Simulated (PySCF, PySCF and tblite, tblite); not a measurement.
# C3H9NP2: a path driven as rotation about a bond, and NMR exchange

How fast is rotation about a bond in C3H9NP2 (`[H]/P=P/N(C)CC`), and when do the exchanging lines merge?

Programs: PySCF 2.14.0 with density-fitted response routines of our own, and tblite 0.8.0. All values are computed, except where a source is named. Atoms count from 0 throughout.

## 1. The starting structure

15 atoms, charge 0, multiplicity 1; geometry from: force field or distance geometry start.

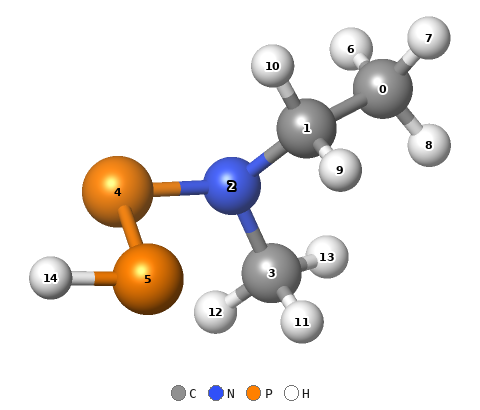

The starting geometry (carbon grey, nitrogen blue, phosphorus orange, hydrogen white), atoms numbered.

## 2. GFN2-xTB relaxation, start minimum

The job: settings as JSON, then the geometry in Å.

```
{"job": {"xc": "GFN2-xTB", "basis": "xTB", "kind": "relax"}, "charge": 0, "multiplicity": 1}
C     -1.981800     0.532800    -0.092600
C     -0.500200     0.824400     0.024500
N      0.266600    -0.295300     0.636200
C      0.248100    -1.492600    -0.198800
P      1.728100     0.085200     1.490200
P      3.009900     0.687400    -0.180400
H     -2.413700     0.219600     0.862400
H     -2.509800     1.449100    -0.399500
H     -2.194200    -0.237100    -0.839600
H     -0.099000     1.082600    -0.948400
H     -0.409600     1.716700     0.658300
H      0.704400    -1.340400    -1.170400
H      0.771300    -2.327900     0.308300
H     -0.766900    -1.865300    -0.353200
H      4.142400     0.968900     0.644300
```

Launch:

```console
$ OMP_NUM_THREADS=1 python ens_run.py task.json out
```

The driver reads the study from task.json and runs its stages one after another.

Output:

```text
step      E/eV     max force
  0    -515.63276    2.761
  1    -515.82509    1.774
  2    -515.89880    1.048
  3    -515.91835    0.331
  4    -515.92694    0.301
  5    -515.96025    0.274
  6    -515.96381    0.228
  7    -515.96823    0.171
  8    -515.97101    0.153
  9    -515.97412    0.147
 10    -515.97558    0.087
 11    -515.97660    0.111
 12    -515.97743    0.094
 13    -515.97815    0.066
 14    -515.97857    0.047
 15    -515.97884    0.043
 16    -515.97912    0.049
 17    -515.97941    0.044
 18    -515.97968    0.040
 19    -515.97994    0.040
 20    -515.98021    0.043
 21    -515.98050    0.047
 22    -515.98074    0.035
 23    -515.98088    0.026
 24    -515.98096    0.021
 25    -515.98102    0.022
 26    -515.98108    0.027
 27    -515.98116    0.024
 28    -515.98125    0.024
 29    -515.98134    0.023
 30    -515.98140    0.024
 31    -515.98145    0.019
 32    -515.98149    0.013
 33    -515.98152    0.014
 34    -515.98154    0.010
 35    -515.98155    0.010
 36    -515.98157    0.011
 37    -515.98159    0.016
 38    -515.98161    0.014
 39    -515.98163    0.012
 40    -515.98166    0.013
 41    -515.98169    0.025
 42    -515.98178    0.051
 43    -515.98206    0.106
 44    -515.98045    0.422
 45    -515.98264    0.132
 46    -515.98324    0.139
 47    -515.97689    0.439
 48    -515.98460    0.163
 49    -515.98554    0.506
 50    -515.98987    0.256
 51    -516.00092    0.204
 52    -515.99838    1.078
 53    -516.01955    0.252
 54    -516.03156    0.305
 55    -516.03334    1.120
 56    -516.04989    0.281
 57    -516.05951    0.265
 58    -516.07662    1.077
 59    -516.09375    0.340
 60    -516.10975    0.344
 61    -516.13658    1.098
 62    -516.17450    0.520
 63    -516.20980    0.839
 64    -516.22943    0.688
 65    -516.24388    0.266
 66    -516.25353    0.303
 67    -516.26291    0.350
 68    -516.26674    0.170
 69    -516.27026    0.144
 70    -516.27371    0.212
 71    -516.27602    0.206
 72    -516.27872    0.176
 73    -516.28225    0.168
 74    -516.28676    0.192
 75    -516.29087    0.225
 76    -516.29440    0.214
 77    -516.29827    0.185
 78    -516.30366    0.165
 79    -516.31023    0.169
 80    -516.31636    0.162
 81    -516.32119    0.172
 82    -516.32499    0.165
 83    -516.32808    0.152
 84    -516.33071    0.163
 85    -516.33261    0.176
 86    -516.33423    0.145
 87    -516.33585    0.138
 88    -516.33772    0.123
 89    -516.33973    0.109
 90    -516.34243    0.130
 91    -516.34621    0.176
 92    -516.35133    0.213
 93    -516.35665    0.196
 94    -516.36139    0.188
 95    -516.36491    0.151
 96    -516.36732    0.122
 97    -516.36933    0.103
 98    -516.37120    0.103
 99    -516.37213    0.179
100    -516.37419    0.096
101    -516.37560    0.083
102    -516.37712    0.072
103    -516.37828    0.088
104    -516.37979    0.101
105    -516.38135    0.086
106    -516.38287    0.096
107    -516.38416    0.096
108    -516.38538    0.119
109    -516.38661    0.133
110    -516.38799    0.099
111    -516.38943    0.074
112    -516.39047    0.065
113    -516.39105    0.052
114    -516.39164    0.056
115    -516.39249    0.069
116    -516.39350    0.091
117    -516.39451    0.079
118    -516.39553    0.073
119    -516.39667    0.083
120    -516.39795    0.093
121    -516.39943    0.107
122    -516.40115    0.118
123    -516.40303    0.133
124    -516.40526    0.112
125    -516.40800    0.132
126    -516.41135    0.156
127    -516.41320    0.272
128    -516.41642    0.207
129    -516.42014    0.118
130    -516.42285    0.162
131    -516.42547    0.199
132    -516.42839    0.145
133    -516.43118    0.156
134    -516.43308    0.112
135    -516.43448    0.110
136    -516.43523    0.084
137    -516.43632    0.055
138    -516.43692    0.049
139    -516.43754    0.054
140    -516.43790    0.060
141    -516.43827    0.045
142    -516.43861    0.040
143    -516.43887    0.043
144    -516.43906    0.034
145    -516.43920    0.032
146    -516.43932    0.029
147    -516.43943    0.030
148    -516.43955    0.033
149    -516.43973    0.032
150    -516.44004    0.038
151    -516.44045    0.059
152    -516.44116    0.078
153    -516.44219    0.101
154    -516.44356    0.114
155    -516.44558    0.108
156    -516.44745    0.110
157    -516.44541    0.327
158    -516.44991    0.089
159    -516.45108    0.083
160    -516.45379    0.258
161    -516.45549    0.099
162    -516.45663    0.092
163    -516.45727    0.274
164    -516.45974    0.067
165    -516.46082    0.067
166    -516.46015    0.340
167    -516.46389    0.065
168    -516.46482    0.054
169    -516.46569    0.172
170    -516.46673    0.068
171    -516.46737    0.064
172    -516.46883    0.054
173    -516.46909    0.040
174    -516.46931    0.026
175    -516.46944    0.028
176    -516.46954    0.026
177    -516.46961    0.027
178    -516.46970    0.025
179    -516.46978    0.018
180    -516.46985    0.012
181    -516.46988    0.012
182    -516.46990    0.008
183    -516.46991    0.006
184    -516.46992    0.007
185    -516.46993    0.006
186    -516.46994    0.006
187    -516.46994    0.006
188    -516.46995    0.007
189    -516.46996    0.007
190    -516.46997    0.008
191    -516.46998    0.007
192    -516.46999    0.008
193    -516.47000    0.009
194    -516.47001    0.008
195    -516.47002    0.006
196    -516.47003    0.005
197    -516.47003    0.005
198    -516.47004    0.004
199    -516.47004    0.003
200    -516.47004    0.002
```

Gain 0.837 eV; displacement 1.06 Å root mean square.

## 3. Relaxed scan, rotation

The job: settings as JSON, then the geometry in Å.

```
{"job": {"xc": "GFN2-xTB", "basis": "xTB", "coordinate": [["t", [2, 4, 5, 14], 1.0]], "kind": "drive"}, "charge": 0, "multiplicity": 1}
C     -1.886994     0.374386     0.542378
C     -0.806653     0.942392    -0.373195
N      0.447507     0.230632    -0.259280
C      0.489704    -1.109690    -0.785945
P      1.635408     0.850135     0.741514
P      2.983082    -0.661969     0.900887
H     -1.546143     0.404888     1.575468
H     -2.795912     0.963409     0.454135
H     -2.113035    -0.656773     0.281725
H     -1.140946     0.904756    -1.415948
H     -0.617450     1.985238    -0.108104
H      1.459237    -1.278882    -1.263277
H      0.376196    -1.858011     0.005698
H     -0.300409    -1.240447    -1.523998
H      3.811994     0.157924     1.669118
```

Output:

```text
point  coordinate     E/eV
  0    190.900     -516.42728
  1    205.200     -516.30460
  2    219.800     -516.15678
  3    234.300     -515.92179
  4    248.900     -515.63296
  5    263.700     -515.30615
  6    284.300     -515.49020
  7    298.800     -515.75692
  8    313.200     -515.95666
  9    327.600     -516.09099
 10    342.000     -516.15714
 11    356.500     -516.17015
```

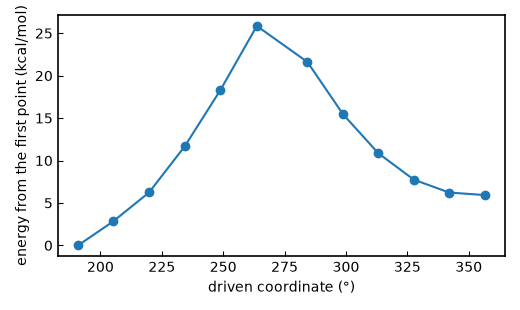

Energy along the scan.

## 4. Nudged elastic band, leg 1

Changed since step 3:

```diff
@@ -1,2 +1,2 @@
-{"job": {"xc": "GFN2-xTB", "basis": "xTB", "coordinate": [["t", [2, 4, 5, 14], 1.0]], "kind": "drive"}, "charge": 0, "multiplicity": 1}
+{"job": {"xc": "GFN2-xTB", "basis": "xTB", "kind": "neb"}, "charge": 0, "multiplicity": 1}
 C     -1.886994     0.374386     0.542378
```

Output:

```text
image   E - E0 / eV
  0       0.0000
  1       0.0754
  2       1.3121
  3       0.5165
  4       0.3471
  5       0.3095
  6       0.2942
```

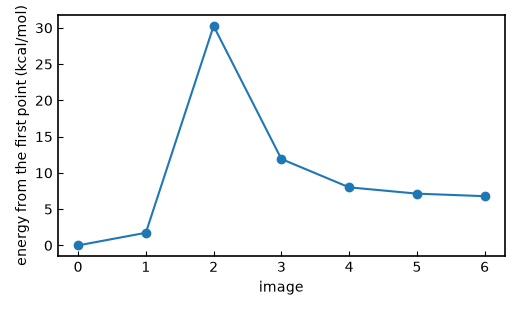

Energy along the band.

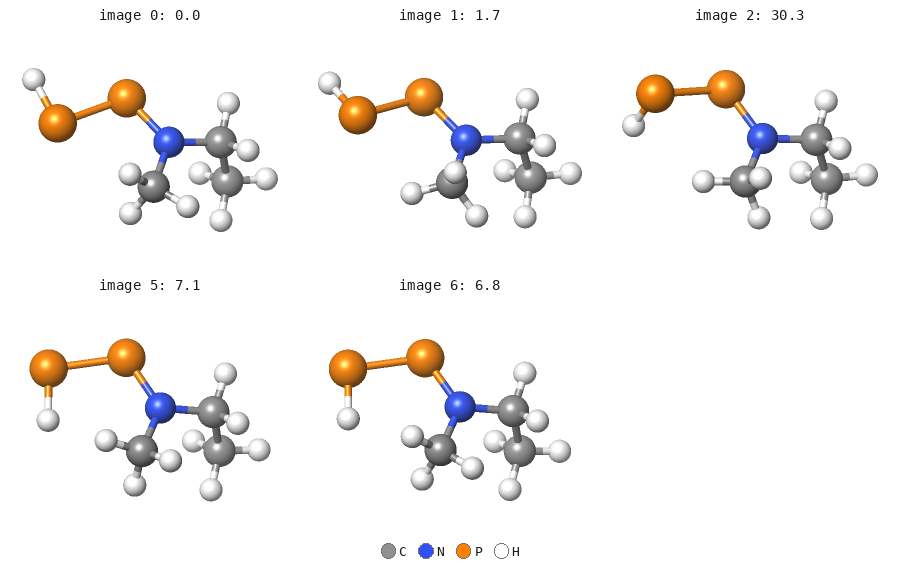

Images along the band, with energies in kcal/mol.

## 5. Saddle search, leg 1

The job: settings as JSON, then the geometry in Å.

```
{"job": {"xc": "GFN2-xTB", "basis": "xTB", "kind": "saddle"}, "charge": 0, "multiplicity": 1}
C     -1.930429     0.408959     0.423614
C     -0.776997     0.933480    -0.425601
N      0.475167     0.254118    -0.157821
C      0.580580    -1.083244    -0.685335
P      1.642415     1.046622     0.728016
P      3.407505    -0.096131     0.632034
H     -1.657830     0.441026     1.475855
H     -2.805670     1.033857     0.269541
H     -2.190185    -0.613047     0.158948
H     -1.012895     0.824715    -1.489009
H     -0.624281     1.992417    -0.207457
H      0.727937    -1.056443    -1.767613
H      1.439305    -1.579732    -0.231278
H     -0.322516    -1.651277    -0.466702
H      3.047895    -0.855319     1.742809
```

Output:

```text
step      E/eV     max force
  0    -515.15793   0.0481
  1    -515.17010   0.0853
  2    -515.17376   0.3092
  3    -515.17405   0.0442
  4    -515.17917   0.0469
  5    -515.18333   0.0782
  6    -515.18684   0.0647
  7    -515.18932   0.1462
  8    -515.18837   0.0439
  9    -515.18987   0.0656
 10    -515.19092   0.0748
 11    -515.19176   0.0314
 12    -515.19194   0.0213
 13    -515.19200   0.0071
 14    -515.19201   0.0042
 15    -515.19201   0.0017
lowest wavenumbers (cm-1): -1417.1 49.9 86.2 152.5 179.7 196.2
```

Point group C1; 1 imaginary mode, 1417i cm⁻¹, carried by H14. Steps downhill from it reached both ends.

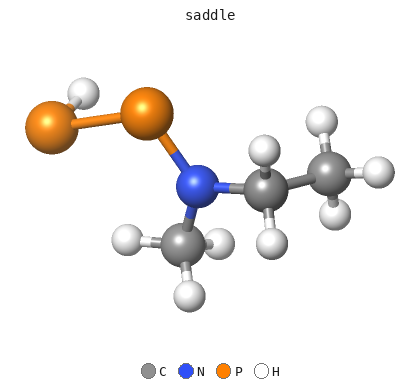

The saddle point.

## 6. Shieldings, start: PBE0/pcSseg-1

The job: settings as JSON, then the geometry in Å.

```
{"job": {"kind": "nmr", "xc": "PBE0", "basis": "pcSseg-1", "pop": false}, "charge": 0, "multiplicity": 1}
C     -1.886994     0.374386     0.542378
C     -0.806653     0.942392    -0.373195
N      0.447507     0.230632    -0.259280
C      0.489704    -1.109690    -0.785945
P      1.635408     0.850135     0.741514
P      2.983082    -0.661969     0.900887
H     -1.546143     0.404888     1.575468
H     -2.795912     0.963409     0.454135
H     -2.113035    -0.656773     0.281725
H     -1.140946     0.904756    -1.415948
H     -0.617450     1.985238    -0.108104
H      1.459237    -1.278882    -1.263277
H      0.376196    -1.858011     0.005698
H     -0.300409    -1.240447    -1.523998
H      3.811994     0.157924     1.669118
```

Output:

```text
coarse grid: 13152 points
cycle   1  E = -856.6015051617  dE =  5.777e-01  |g| = 3.106e-01  |ddm| = 3.446e+00
cycle   2  E = -856.5897038922  dE =  1.180e-02  |g| = 3.602e-01  |ddm| = 7.282e-01
cycle   3  E = -856.6248199544  dE = -3.512e-02  |g| = 1.051e-01  |ddm| = 5.284e-01
cycle   4  E = -856.6279319113  dE = -3.112e-03  |g| = 4.683e-02  |ddm| = 1.930e-01
cycle   5  E = -856.6285452759  dE = -6.134e-04  |g| = 1.408e-02  |ddm| = 5.786e-02
cycle   6  E = -856.6285897817  dE = -4.451e-05  |g| = 3.984e-03  |ddm| = 1.525e-02
cycle   7  E = -856.6285935096  dE = -3.728e-06  |g| = 7.505e-04  |ddm| = 4.371e-03
final grid: 116816 points
cycle   8  E = -856.6633633092  dE = -2.761e-05  |g| = 8.582e-03  |ddm| = 2.654e-02
cycle   9  E = -856.6633301150  dE =  3.319e-05  |g| = 1.397e-02  |ddm| = 2.011e-02
cycle  10  E = -856.6633801403  dE = -5.003e-05  |g| = 3.172e-03  |ddm| = 1.525e-02
cycle  11  E = -856.6633827658  dE = -2.625e-06  |g| = 3.004e-04  |ddm| = 3.381e-03
cycle  12  E = -856.6633827846  dE = -1.880e-08  |g| = 1.728e-04  |ddm| = 5.991e-04
cycle  13  E = -856.6633827935  dE = -8.926e-09  |g| = 4.065e-05  |ddm| = 2.775e-04
cycle  14  E = -856.6633827941  dE = -5.830e-10  |g| = 7.568e-06  |ddm| = 5.907e-05
converged SCF energy = -856.6633827941

GIAO shielding tensors (ppm)
atom      isotropic    diamagn.    paramagn.     s11        s22        s33       span
  0 C      167.361     248.759     -81.398    147.756    167.808    186.518     38.762
  1 C      127.771     244.757    -116.986    105.849    109.409    168.056     62.206
  2 N      103.942     331.373    -227.430    -44.121    147.779    208.169    252.290
  3 C      142.759     247.570    -104.811    118.067    136.330    173.879     55.812
  4 P     -238.375     968.910   -1207.285   -959.126     14.572    229.428   1188.555
  5 P      116.048     968.741    -852.693   -577.170    388.938    536.375   1113.545
  6 H       30.786      30.549       0.237     26.972     29.767     35.619      8.647
  7 H       30.657      28.751       1.905     26.739     27.254     37.978     11.239
  8 H       30.116      30.854      -0.738     25.800     29.951     34.596      8.796
  9 H       28.218      30.669      -2.451     23.881     27.639     33.135      9.253
 10 H       27.974      30.645      -2.671     23.568     28.137     32.217      8.649
 11 H       27.818      30.357      -2.539     23.640     26.775     33.038      9.397
 12 H       28.507      31.104      -2.597     25.109     26.242     34.171      9.062
 13 H       28.467      30.983      -2.516     24.242     27.520     33.639      9.398
 14 H       26.115      29.897      -3.782     24.914     24.996     28.434      3.521
```

Wall time 13 s (1 thread of Intel Xeon Platinum 8488C, shared host); peak memory 0.75 GiB.

In short: HOMO -6.21 eV, LUMO -1.76 eV; dipole 3.00 D.

## 7. Shieldings, saddle of leg 1: PBE0/pcSseg-1

The job: settings as JSON, then the geometry in Å.

```
{"job": {"kind": "nmr", "xc": "PBE0", "basis": "pcSseg-1", "pop": false}, "charge": 0, "multiplicity": 1}
C     -1.885417     0.406569     0.424285
C     -0.759649     0.947408    -0.451448
N      0.497234     0.264680    -0.220131
C      0.582559    -1.073104    -0.748419
P      1.652901     1.032551     0.703095
P      3.344474    -0.214979     0.791969
H     -1.593760     0.455005     1.471190
H     -2.779130     1.007914     0.282546
H     -2.121462    -0.624182     0.172741
H     -1.027161     0.849041    -1.508617
H     -0.604222     2.004284    -0.224676
H      0.312911    -1.074615    -1.806237
H      1.610863    -1.425012    -0.631988
H     -0.083920    -1.751291    -0.211438
H      2.853778    -0.804269     1.957127
```

Output:

```text
coarse grid: 13152 points
cycle   1  E = -856.5252594931  dE =  5.897e-01  |g| = 4.032e-01  |ddm| = 3.488e+00
cycle   2  E = -856.3711990860  dE =  1.541e-01  |g| = 7.879e-01  |ddm| = 1.777e+00
cycle   3  E = -856.5706759199  dE = -1.995e-01  |g| = 1.642e-01  |ddm| = 1.375e+00
cycle   4  E = -856.5774138791  dE = -6.738e-03  |g| = 6.280e-02  |ddm| = 2.260e-01
cycle   5  E = -856.5780757274  dE = -6.618e-04  |g| = 3.412e-02  |ddm| = 8.214e-02
cycle   6  E = -856.5784019732  dE = -3.262e-04  |g| = 5.224e-03  |ddm| = 4.251e-02
cycle   7  E = -856.5784123917  dE = -1.042e-05  |g| = 1.515e-03  |ddm| = 1.156e-02
cycle   8  E = -856.5784147418  dE = -2.350e-06  |g| = 6.423e-04  |ddm| = 5.629e-03
final grid: 116816 points
cycle   9  E = -856.6133104995  dE = -3.309e-05  |g| = 8.269e-03  |ddm| = 2.649e-02
cycle  10  E = -856.6132754815  dE =  3.502e-05  |g| = 1.437e-02  |ddm| = 1.924e-02
cycle  11  E = -856.6133270188  dE = -5.154e-05  |g| = 3.059e-03  |ddm| = 1.430e-02
cycle  12  E = -856.6133292552  dE = -2.236e-06  |g| = 3.019e-04  |ddm| = 2.768e-03
cycle  13  E = -856.6133294536  dE = -1.984e-07  |g| = 2.251e-04  |ddm| = 2.019e-03
cycle  14  E = -856.6133295713  dE = -1.176e-07  |g| = 1.297e-04  |ddm| = 1.557e-03
cycle  15  E = -856.6133296676  dE = -9.638e-08  |g| = 7.714e-05  |ddm| = 2.075e-03
cycle  16  E = -856.6133296987  dE = -3.107e-08  |g| = 3.034e-05  |ddm| = 1.637e-03
cycle  17  E = -856.6133297002  dE = -1.485e-09  |g| = 6.102e-06  |ddm| = 3.710e-04
cycle  18  E = -856.6133297002  dE = -2.342e-11  |g| = 2.125e-06  |ddm| = 5.122e-05
converged SCF energy = -856.6133297002

GIAO shielding tensors (ppm)
atom      isotropic    diamagn.    paramagn.     s11        s22        s33       span
  0 C      166.776     248.339     -81.563    142.119    172.512    185.698     43.579
  1 C      127.450     246.039    -118.589    107.930    112.053    162.366     54.436
  2 N     -116.112     333.348    -449.459   -696.104     88.699    259.069    955.173
  3 C      140.161     247.964    -107.803     94.841    157.203    168.439     73.598
  4 P     -834.960     966.614   -1801.574  -2665.499    -82.930    243.548   2909.046
  5 P      -58.173     968.651   -1026.824  -1109.234    342.236    592.479   1701.712
  6 H       31.143      30.499       0.644     27.290     28.716     37.422     10.132
  7 H       30.208      28.513       1.695     26.757     27.108     36.759     10.002
  8 H       29.583      30.638      -1.055     24.879     29.557     34.312      9.432
  9 H       26.951      30.653      -3.703     24.550     26.860     29.443      4.893
 10 H       26.927      30.699      -3.772     23.237     25.414     32.129      8.892
 11 H       28.805      30.419      -1.615     23.663     27.635     35.117     11.454
 12 H       22.869      29.755      -6.886     17.058     24.625     26.924      9.865
 13 H       28.364      31.321      -2.957     21.939     28.221     34.931     12.992
 14 H       30.524      31.108      -0.584     22.274     26.367     42.930     20.657
```

Wall time 15 s (1 thread of Intel Xeon Platinum 8488C, shared host); peak memory 0.77 GiB.

In short: HOMO -4.95 eV, LUMO -3.03 eV; dipole 5.88 D.

## 8. Shieldings, end: PBE0/pcSseg-1

The job: settings as JSON, then the geometry in Å.

```
{"job": {"kind": "nmr", "xc": "PBE0", "basis": "pcSseg-1", "pop": false}, "charge": 0, "multiplicity": 1}
C     -1.842869     0.456774     0.432905
C     -0.733919     0.952426    -0.489468
N      0.539192     0.315020    -0.221052
C      0.637042    -1.073902    -0.595038
P      1.623105     1.171720     0.738087
P      3.097773    -0.021519     1.480426
H     -1.557787     0.618047     1.470825
H     -2.761849     1.000943     0.232695
H     -2.028307    -0.604212     0.283203
H     -1.006488     0.771357    -1.535020
H     -0.598248     2.026733    -0.348213
H     -0.017953    -1.260555    -1.446230
H      1.662692    -1.302282    -0.892804
H      0.351270    -1.746913     0.220635
H      2.622162    -1.266077     1.071554
```

Output:

```text
coarse grid: 13152 points
cycle   1  E = -856.5933454344  dE =  5.518e-01  |g| = 3.110e-01  |ddm| = 3.475e+00
cycle   2  E = -856.5836114073  dE =  9.734e-03  |g| = 3.544e-01  |ddm| = 7.209e-01
cycle   3  E = -856.6164409474  dE = -3.283e-02  |g| = 1.182e-01  |ddm| = 5.041e-01
cycle   4  E = -856.6203604805  dE = -3.920e-03  |g| = 4.651e-02  |ddm| = 1.969e-01
cycle   5  E = -856.6209382087  dE = -5.777e-04  |g| = 1.223e-02  |ddm| = 5.309e-02
cycle   6  E = -856.6209741675  dE = -3.596e-05  |g| = 4.276e-03  |ddm| = 1.726e-02
cycle   7  E = -856.6209789838  dE = -4.816e-06  |g| = 8.689e-04  |ddm| = 5.050e-03
final grid: 116816 points
cycle   8  E = -856.6562224914  dE = -3.494e-05  |g| = 8.938e-03  |ddm| = 2.960e-02
cycle   9  E = -856.6561880656  dE =  3.443e-05  |g| = 1.422e-02  |ddm| = 2.091e-02
cycle  10  E = -856.6562404628  dE = -5.240e-05  |g| = 3.528e-03  |ddm| = 1.612e-02
cycle  11  E = -856.6562437132  dE = -3.250e-06  |g| = 2.998e-04  |ddm| = 3.705e-03
cycle  12  E = -856.6562437304  dE = -1.720e-08  |g| = 1.783e-04  |ddm| = 5.755e-04
cycle  13  E = -856.6562437398  dE = -9.370e-09  |g| = 4.623e-05  |ddm| = 2.810e-04
cycle  14  E = -856.6562437405  dE = -7.651e-10  |g| = 8.942e-06  |ddm| = 6.713e-05
converged SCF energy = -856.6562437405

GIAO shielding tensors (ppm)
atom      isotropic    diamagn.    paramagn.     s11        s22        s33       span
  0 C      167.745     248.929     -81.183    147.020    169.788    186.428     39.408
  1 C      126.937     245.175    -118.239    104.680    108.148    167.983     63.303
  2 N      105.536     331.243    -225.706    -39.798    148.265    208.142    247.940
  3 C      144.414     247.935    -103.521    122.174    136.123    174.947     52.774
  4 P     -203.685     968.308   -1171.993   -858.366     14.416    232.896   1091.262
  5 P      155.468     968.177    -812.709   -400.353    282.441    584.316    984.669
  6 H       30.818      30.630       0.188     26.987     29.819     35.649      8.661
  7 H       30.631      28.880       1.751     26.684     27.253     37.957     11.273
  8 H       30.111      31.122      -1.011     25.728     29.970     34.635      8.906
  9 H       28.240      30.869      -2.629     23.932     27.526     33.260      9.327
 10 H       27.820      30.594      -2.774     23.550     28.069     31.842      8.292
 11 H       28.606      31.250      -2.645     24.525     27.402     33.890      9.364
 12 H       28.213      31.398      -3.185     24.114     27.515     33.011      8.897
 13 H       28.451      31.889      -3.438     24.840     26.280     34.233      9.392
 14 H       24.960      32.500      -7.540     21.507     23.726     29.647      8.140
```

Run time: 13 s. Hardware: 1 thread of Intel Xeon Platinum 8488C, shared host; peak memory 0.77 GiB.

Key values: HOMO -6.25 eV, LUMO -1.84 eV; dipole 4.18 D.

(Part 1 of 2 ends here.)
